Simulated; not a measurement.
**doublet [BeH2]+: levels of theory compared**

We compute a comparison of 6 runs (U-revPBE/3-21G, UBLYP/3-21G, UHSE06/cc-pVDZ, UPBE0/cc-pVDZ, UCCSDT/cc-pVDZ, UCCSD(T)/cc-pVDZ) of doublet [BeH2]+. 

The calculation is run with an electronic-structure code.

62 further runs of the same task are left out: 62 set aside as unsound or not needed.

### Step 1. The molecule

[BeH2]+ has 3 atoms, charge +1, and is taken as a doublet. As SMILES of the parent species, `[BeH2]`. The shape comes from GFN2-xTB, which is rough for such elements, and wasn't checked as a minimum. That shape belongs to the parent species and isn't relaxed for this state.

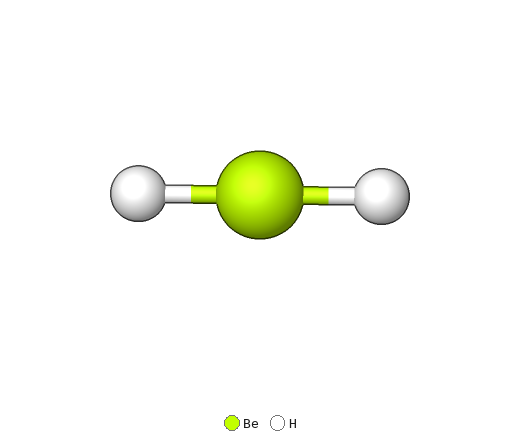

Viewed from a chosen angle; beryllium green, hydrogen white.

### Step 2. The energy at U-revPBE/3-21G (run 1)

in.yaml

```yaml
crystal:
  periodic: [false, false, false]
  atoms:
    - {symbol: Be, position_ang: [0.000610, -0.000320, 0.000290]}
    - {symbol: H, position_ang: [0.710620, 0.942160, 0.493580]}
    - {symbol: H, position_ang: [-0.711220, -0.941840, -0.493870]}
basis:
  gaussian:
    orbitals: 3-21G.json
total_charge: 1
magnetization:
  spin_polarized: true
  initial_magnetization: 1
hamiltonian:
  xc: {name: revPBE}
accuracy: high
```

The basis set 3-21G is read from a file made from the Basis Set Exchange's data (not shown).

The run is started by

```console
$ dft run in.yaml --threads 1 --pin off --max-ram 2610MiB --events-out events.jsonl --progress --plain --runs-dir runs
```

Log:

```text
Warning: RAYON_NUM_THREADS=1 ignored (pool sized by the plan → 1); use --threads N
Functional definition: revPBE
  name "revPBE"
  parameter kappa = 1.245
  parameter beta = 0.06672455060314922
  exchange = pbe_x(kappa = kappa, mu = beta*pi^2/3)
  correlation = pbe_c(beta = beta)
242 factors; integrals over basis functions are off by at most 4.2e-9 eV
mean field evaluation 1: about -417.9123 eV, gradient 4.3e0 eV
mean field evaluation 2: about -418.0506 eV, gradient 1.9e0 eV
mean field evaluation 4: about -418.0988 eV, gradient 1.1e-1 eV
mean field evaluation 8: about -418.0909 eV, gradient 4.6e-3 eV
mean field evaluation 16: about -418.0909 eV, gradient 1.9e-6 eV
mean field -418.09091448 eV, -15.3645577151 hartree, gradient 9.7e-8 eV, S^2 0.755760; 2 other end points of the search recorded, 0 dependent functions left out
reference -418.09091792 eV, -15.3645578412 hartree; 3, 2 occupied and 10, 11 virtual orbitals, 242 factors
Total energy: -418.09091792 eV, -15.3645578412 hartree
```

Wall time 1 s (1 thread of Arm Neoverse V1, shared host).

### Step 3. A single-point energy at UBLYP/3-21G (run 2)

run.yaml

```yaml
crystal:
  periodic: [false, false, false]
  atoms:
    - {symbol: Be, position_ang: [0.000610, -0.000320, 0.000290]}
    - {symbol: H, position_ang: [0.710620, 0.942160, 0.493580]}
    - {symbol: H, position_ang: [-0.711220, -0.941840, -0.493870]}
basis:
  gaussian:
    orbitals: 3-21G.json
total_charge: 1
magnetization:
  spin_polarized: true
  initial_magnetization: 1
hamiltonian:
  xc: {name: BLYP}
accuracy: high
```

The basis set 3-21G is read from a file made from the Basis Set Exchange's data (not shown).

The run is started by

```console
$ dft run run.yaml --threads 1 --pin off --max-ram 2610MiB --events-out events.jsonl --progress --plain --runs-dir runs
```

Log:

```text
Warning: RAYON_NUM_THREADS=1 ignored (pool sized by the plan → 1); use --threads N
Functional definition: BLYP
  name "BLYP"
  parameter beta = 0.0042
  parameter a = 0.04918
  parameter b = 0.132
  parameter c = 0.2533
  parameter d = 0.349
  exchange = b88_x(beta = beta)
  correlation = lyp_c(a = a, b = b, c = c, d = d)
242 factors; integrals over basis functions are off by at most 4.2e-9 eV
mean field evaluation 1: about -417.7337 eV, gradient 5.2e0 eV
mean field evaluation 2: about -417.8904 eV, gradient 2.5e0 eV
mean field evaluation 4: about -417.9803 eV, gradient 1.7e-1 eV
mean field evaluation 8: about -417.9720 eV, gradient 2.5e-2 eV
mean field evaluation 16: about -417.9721 eV, gradient 1.4e-6 eV
mean field evaluation 32: about -417.3269 eV, gradient 1.2e-6 eV
mean field -417.97205516 eV, -15.3601897155 hartree, gradient 7.1e-8 eV, S^2 0.756812; 2 other end points of the search recorded, 0 dependent functions left out
reference -417.97209344 eV, -15.3601911223 hartree; 3, 2 occupied and 10, 11 virtual orbitals, 242 factors
Total energy: -417.97209344 eV, -15.3601911223 hartree
```

Run time: 1.7 s. Hardware: 1 thread of Arm Neoverse V1, shared host.

Runs 3 to 5 aren't shown in full; the table further down has their settings and results.

### Step 4. The energy at UCCSD(T)/cc-pVDZ (run 6)

molecule.yaml

```yaml
crystal:
  periodic: [false, false, false]
  atoms:
    - symbol: Be
      position_ang: [0.000610, -0.000320, 0.000290]
    - symbol: H
      position_ang: [0.710620, 0.942160, 0.493580]
    - symbol: H
      position_ang: [-0.711220, -0.941840, -0.493870]
basis:
  gaussian:
    orbitals: cc-pVDZ
total_charge: 1
magnetization:
  spin_polarized: true
  initial_magnetization: 1
correlation:
  method: ccsd_t
  frozen_orbitals: {Be: 0, H: 0}
accuracy: high
scf:
  omitted_lower_state_checks: [cluster_reference, increment]
```

The run is started by

```console
$ dft run molecule.yaml --threads 1 --pin off --max-ram 2610MiB --events-out events.jsonl --progress --plain --runs-dir runs
```

Log, cut to the lines that bear on the results:

```text
Warning: RAYON_NUM_THREADS=1 ignored (pool sized by the plan → 1); use --threads N
Functional definition: HF
  name "HF"
[...]
434 factors; integrals over basis functions are off by at most 2.7e-9 eV
[...]
mean field -417.51801612 eV, -15.3435040887 hartree, gradient 8.8e-8 eV, S^2 0.815892; 2 other end points of the search recorded, 0 dependent functions left out
reference -417.51801612 eV, -15.3435040887 hartree; 3, 2 occupied and 21, 22 virtual orbitals, 434 factors
second order -0.81104857 eV of doubles, -0.00000000 eV of singles
cycle   1  -0.98896770 eV  change   -2.5e-1 eV  update   4.9e-2
[...]
cycle  27  -1.23924063 eV  change   8.9e-11 eV  update  3.7e-10
perturbative correction -0.00875516 eV, -0.0003217461 hartree
WARN: these amplitudes may be one of several solutions (largest doubles amplitude 0.11, level shift 2.64 eV)
Total energy: -418.76601191 eV, -15.3893670880 hartree
Checks for a lower state left out: cluster_reference, increment
```

Run time: 0.38 s. Hardware: 1 thread of Arm Neoverse V1, shared host.

### Step 5. Overview of the runs

```
run             level  frozen core orbitals  energy (Eh)   ⟨S²⟩  wall time
  1    U-revPBE/3-21G                     –   -15.364558  0.756        1 s
  2       UBLYP/3-21G                     –   -15.360191  0.757      1.7 s
  3    UHSE06/cc-pVDZ                     –   -15.425258  0.764      1.1 s
  4     UPBE0/cc-pVDZ                     –   -15.426800  0.764     0.84 s
  5    UCCSDT/cc-pVDZ                     0   -15.389499  0.816      1.3 s
  6  UCCSD(T)/cc-pVDZ                     0   -15.389367  0.816     0.38 s
```

### Step 6. Outcome

```
                                quantity         value
                     run 6: total energy  -15.38937 Eh
               run 6: correlation energy     -45.9 mEh
                   run 6: (T) correction     -0.32 mEh
run 6: ⟨S²⟩ of the reference determinant         0.816
                    run 6: T1 diagnostic         0.023
```

What this shows: Totals of different functionals can't be ranked against each other. All runs together took 6.5 s, the longest 1.7 s.
